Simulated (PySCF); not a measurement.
## Electronic structure of CH₈B₂GeO (SMILES BCB[O][GeH3]) in real space

```xyz
13

B    -1.7926   -0.0262    1.0893
C    -1.3115    0.0751   -0.3846
B    -0.0840    1.1037   -0.3289
O     1.1505    0.7168   -0.0392
Ge    2.0966   -0.6666    0.4292
H    -1.2989   -0.8063    1.8141
H    -2.6017    0.7110    1.5037
H    -2.0697    0.4595   -1.0622
H    -0.9313   -0.8737   -0.7664
H    -0.2491    2.2515   -0.5361
H     3.1156   -0.7797   -0.6642
H     1.2691   -1.9133    0.5588
H     2.7025   -0.2513    1.7331
```

Geometry: GFN2-xTB.

Theory: PBE0/def2-SVPD, SCF density, gas phase (PySCF 2.14.0).

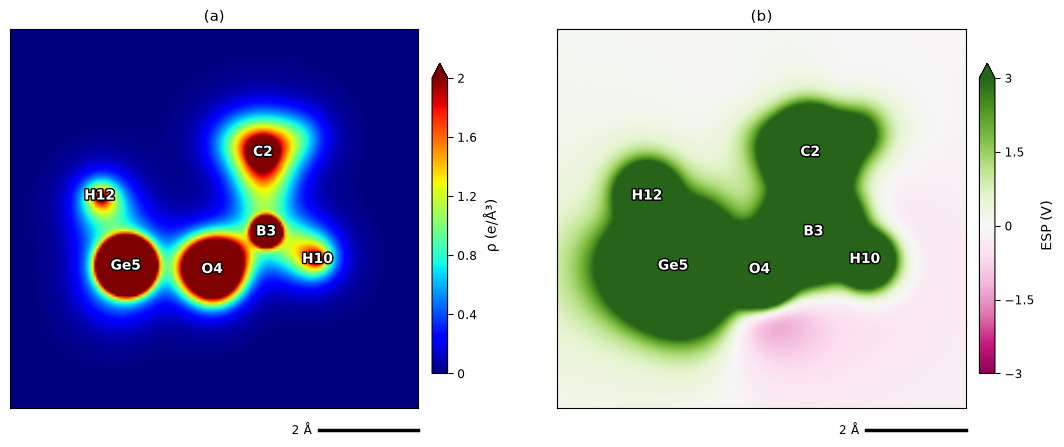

Figure 1. (a) electron density; (b) molecular electrostatic potential on the plane of atoms B3, O4 and Ge5.

### What do the fields say about this system?

Atoms in the plane: C, B, O, Ge and H. B–O (1.33 Å): the density is about 2.2 e/Å³ at the midpoint. Ge–O (1.74 Å): ρ is about 1 e/Å³ halfway. C–B (1.60 Å): the density is about 1.3 e/Å³ at the midpoint. B–H (1.18 Å): ρ at the midpoint is about 1.3 e/Å³. Ge–H (1.50 Å): ρ at the midpoint is about 1.1 e/Å³. In this plane, outside the dense part of the molecule, the potential is most negative (−1.3 V) near O4.

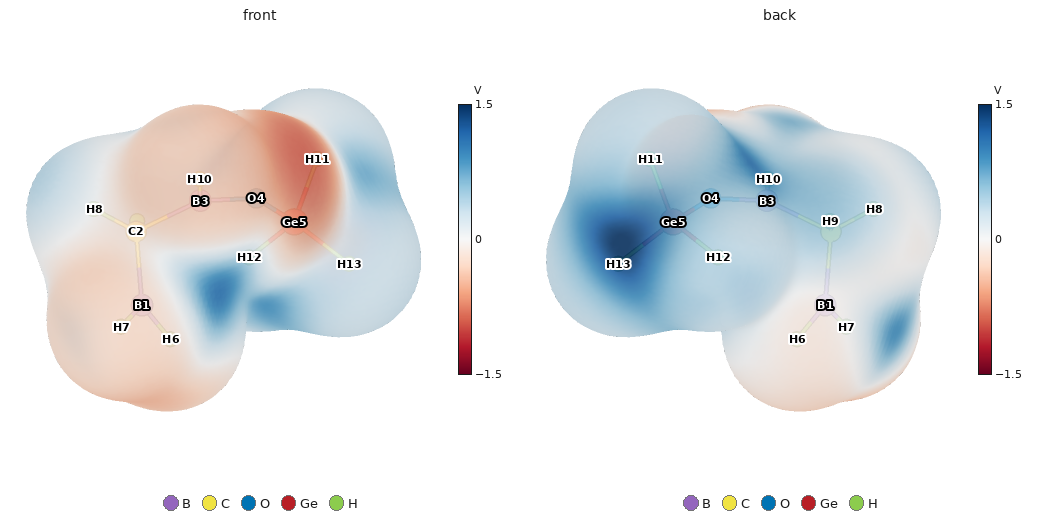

Figure 2. The electrostatic potential painted on the density surface at 0.001 e/bohr³, seen from the front and from behind; the colour scale runs from red (negative) to blue (positive).

### Describe the electrostatic potential map.

The most negative region (about −0.9 V) lies over O4, the most positive (about +1.4 V) over Ge5.

Time and hardware: a run of the TDDFT PBE0/def2-SVPD calculation behind this (13 atoms in its input) needed 32 s of wall time on one thread of Intel Xeon Platinum 8223CL, with a peak memory of 0.76 GiB. The host was shared with other jobs, which can slow a run.
